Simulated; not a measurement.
A series of calculations on C$_{3}$H$_{8}$SSi

Part 1: Relaxation

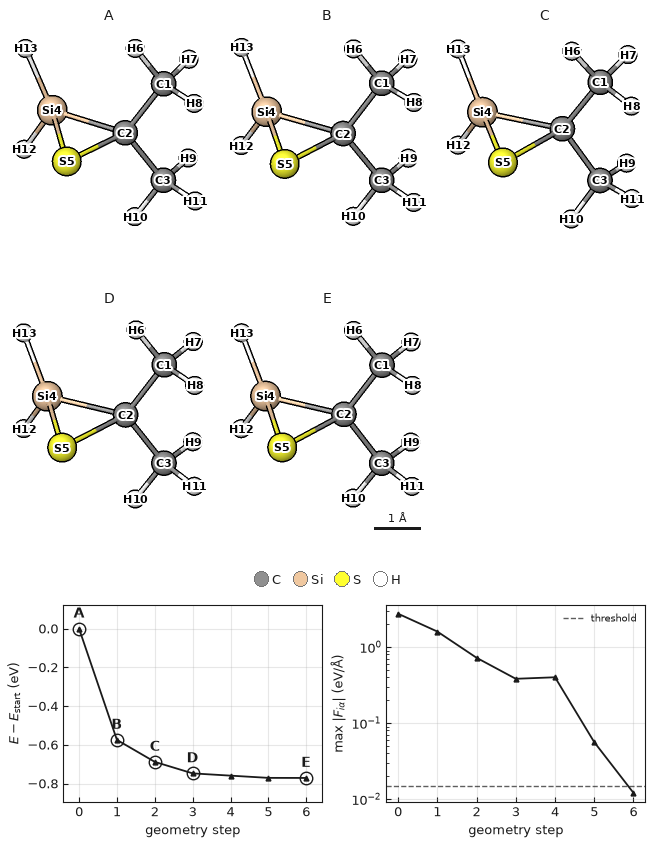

Frames of a relaxation of C$_{3}$H$_{8}$SSi, marked on the history of the run. A ball-and-stick model, seen at a tilt.

The run was meant to prepare an end point of a later path (torsion) calculation, from a guessed geometry; whether the relaxed structure still is that end point isn't judged here.

The calculation used RKS CAM-B3LYP-D4/cc-pVDZ.

Input
```yaml
crystal:
  periodic: [false, false, false]
  atoms:
    - { symbol: C, position_ang: [-1.431, -0.1983, 0.1658] }
    - { symbol: C, position_ang: [-0.044, 0.1319, -0.2029] }
    - { symbol: C, position_ang: [0.6403, -1.0381, -0.8426] }
    - { symbol: Si, position_ang: [0.9971, 1.1104, 1.0342] }
    - { symbol: S, position_ang: [0.2517, 1.6524, -0.9599] }
    - { symbol: H, position_ang: [-2.0042, 0.7192, 0.5942] }
    - { symbol: H, position_ang: [-1.5128, -0.9801, 0.8735] }
    - { symbol: H, position_ang: [-2.001, -0.4351, -0.747] }
    - { symbol: H, position_ang: [0.683, -1.8788, -0.1012] }
    - { symbol: H, position_ang: [1.7168, -0.8264, -1.0786] }
    - { symbol: H, position_ang: [0.1447, -1.3554, -1.7211] }
    - { symbol: H, position_ang: [2.4249, 1.0691, 1.0139] }
    - { symbol: H, position_ang: [0.1548, 1.9944, 1.9865] }
basis:
  gaussian: { orbitals: cc-pVDZ }
hamiltonian:
  xc: cam_b3lyp
  dispersion: d4
relax:
  f_tol: 0.015
  max_steps: 40
```

Launched with:
```bash
dft run input.yaml --threads 2 --pin off --max-ram 3072MiB --backend cpu --events-out ev --progress --plain --runs-dir out
```

Describe the path.

Answer. Over 6 geometry steps the energy falls by 0.771 eV. Largest force component: 2.7 eV/Å at the start, 0.012 eV/Å at the end. The atom that moves furthest after the best rigid fit is Si4 (0.24 Å). By element the largest moves are Si 0.24 Å, H 0.15 Å, S 0.13 Å, C 0.08 Å. Near-neighbour distances that change, for instance: C2–S5 1.724 → 1.910 Å, Si4–S5 2.197 → 2.119 Å, C1–H6 1.164 → 1.098 Å, Si4–H13 1.548 → 1.486 Å. Bond angles that change, for instance: S5–Si4–H13 103.5° → 118.2°, H12–Si4–H13 124.7° → 113.4°, S5–Si4–H12 109.5° → 118.3°. From step 0 to 1: Si and H atoms move most (0.17 Å), energy −0.575 eV. From step 1 to 2: C2 moves most (0.20 Å), energy −0.114 eV. From step 2 to 3: H10 moves most (0.16 Å), energy −0.059 eV. From step 3 to 6: S5 moves most (0.04 Å), energy −0.024 eV.

Part 2: Relaxation

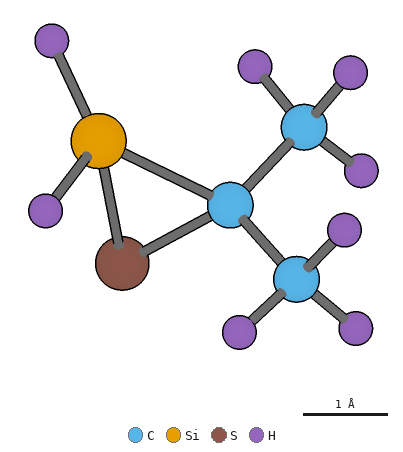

C$_{3}$H$_{8}$SSi, before the relaxation. The picture is a ball-and-stick view, seen from a free direction.

The run was meant to prepare an end point of a later path (torsion) calculation, from a guessed geometry; whether the relaxed structure still is that end point isn't judged here.

All numbers below come from an electronic-structure code, RKS CAM-B3LYP-D4/cc-pVDZ.

Input file:
```yaml
crystal:
  periodic: [false, false, false]
  atoms:
    - { symbol: C, position_ang: [-1.431, -0.1983, 0.1658] }
    - { symbol: C, position_ang: [-0.044, 0.1319, -0.2029] }
    - { symbol: C, position_ang: [0.7579, 0.5259, 1.00047] }
    - { symbol: Si, position_ang: [0.24072, 1.17683, -1.75172] }
    - { symbol: S, position_ang: [0.76831, -0.90961, -1.31097] }
    - { symbol: H, position_ang: [-2.0042, 0.7192, 0.5942] }
    - { symbol: H, position_ang: [-1.5128, -0.9801, 0.8735] }
    - { symbol: H, position_ang: [-2.001, -0.4351, -0.747] }
    - { symbol: H, position_ang: [0.30314, 1.44792, 1.44918] }
    - { symbol: H, position_ang: [1.80246, 0.83779, 0.73406] }
    - { symbol: H, position_ang: [0.79587, -0.2464, 1.72171] }
    - { symbol: H, position_ang: [1.4336, 1.94137, -1.93407] }
    - { symbol: H, position_ang: [-0.89226, 1.04861, -2.79944] }
basis:
  gaussian: { orbitals: cc-pVDZ }
hamiltonian:
  xc: cam_b3lyp
  dispersion: d4
relax:
  f_tol: 0.015
  max_steps: 40
```

Launched with:
```bash
dft run input.yaml --threads 2 --pin off --max-ram 3072MiB --backend cpu --events-out ev --progress --plain --runs-dir out
```

**What does the optimiser find from here?**

The energy falls by 18.3 kcal/mol in 6 geometry steps. The largest force component goes from 2.7 to 0.01 eV/Å. The largest move after the best rigid fit is that of Si4, 0.23 Å. By element the largest moves are Si 0.23 Å, H 0.18 Å, S 0.12 Å, C 0.10 Å. Some distances before and after: C2–S5 1.724 → 1.910 Å, Si4–S5 2.197 → 2.119 Å, Si4–H13 1.548 → 1.486 Å, C1–H6 1.164 → 1.103 Å. Among the angles between lasting bonds that change: S5–Si4–H13 103.5° → 118.3°, H12–Si4–H13 124.7° → 113.3°, S5–Si4–H12 109.5° → 118.3°. Cost: 35 s on 2 threads of Arm Neoverse V2, with other jobs on the host, peak memory 0.36 GiB.

Final geometry:

```xyz
13

C    -1.4955   -0.1720    0.1606
C    -0.0752    0.2282   -0.1873
C     0.7650    0.6034    1.0175
Si    0.2993    0.9762   -1.8526
S     0.7913   -1.0208   -1.3430
H    -2.0061    0.6592    0.6748
H    -1.4997   -1.0408    0.8394
H    -2.0810   -0.4394   -0.7297
H     0.3036    1.4519    1.5494
H     1.7888    0.8868    0.7372
H     0.8312   -0.2407    1.7237
H     1.4029    1.9635   -1.9797
H    -0.8078    1.2046   -2.8176
```

After the run, drawn alike:

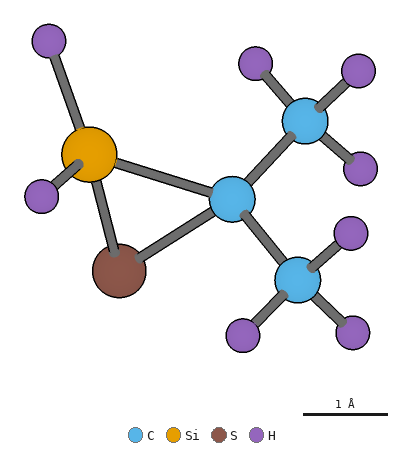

Part 3: Path

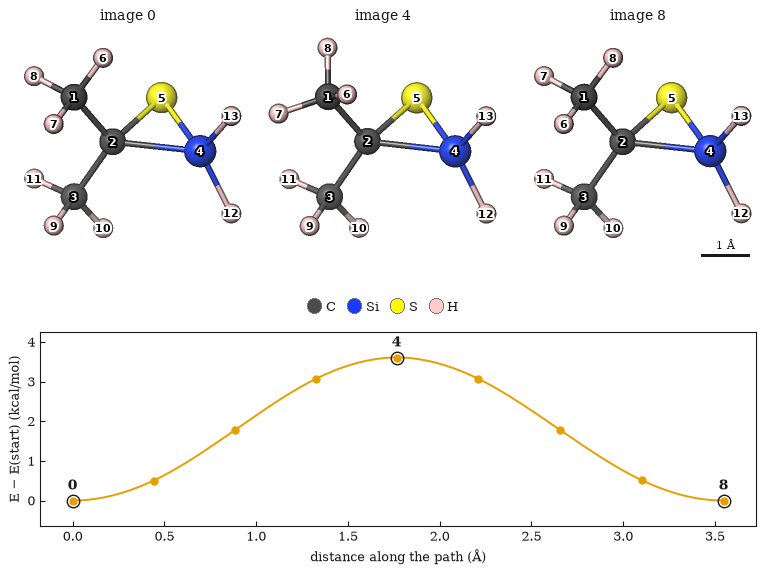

A search for the minimum-energy path of C$_{3}$H$_{8}$SSi by the nudged elastic band. Images are numbered from 0 (start) to 8 (end). A ball-and-stick model, seen at a tilt.

Computed with RKS CAM-B3LYP-D4/cc-pVDZ. Settings: 7 movable images; climbing image; force threshold 0.05 eV/Å; iteration limit 55; starting path through a guess of the saddle point.

> What happens along the path, and what is the barrier?

The motion is a rotation about the C1–C2 bond by about 120°. No bond forms or breaks between the ends. The two ends have the same energy, and the highest point, image 4, lies 3.61 kcal/mol above the start. The band converged in 5 iterations, with a climbing image at the top. At the top, the vibrational analysis gives one imaginary mode (242i cm⁻¹), as a transition state must have.

The run took 3 min on 2 threads of Arm Neoverse V2 (shared host), peak memory 0.35 GiB.
